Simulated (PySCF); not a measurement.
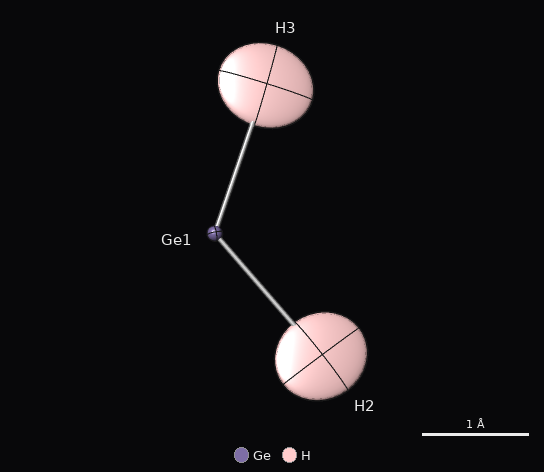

Displacement ellipsoids at the 50 % level, enlarged 3 times, from the internal vibrations of the free molecule (harmonic, no overall translation or rotation; no half-axis is drawn under 0.075 Å). The species is neutral and a spin triplet. Vibrations computed with UKS-based PBE0, Ge def2-TZVP, H def2-TZVP; non-relativistic; density fitting (PySCF 2.14.0). Temperature: 100 K.

Which atom moves most?

H2, H3, with U_eq = 0.0060 Å².

List U_eq and the three principal root-mean-square amplitudes for each kind of atom.

| atom | U_eq (Å²) | rms amplitudes (Å) |
| --- | --- | --- |
| Ge1 | < 0.00001 | 0.000, 0.001, 0.003 |
| H2, H3 | 0.0060 | 0.000, 0.089, 0.101 |

This isn't the lowest structure that the search found: a singlet minimum of C2v symmetry lies 89 kJ/mol lower at the level of the geometry.

Time and hardware: one of the runs behind this, made with PySCF (3 atoms in its input), took 5.3 s on 4 threads (processor not recorded).
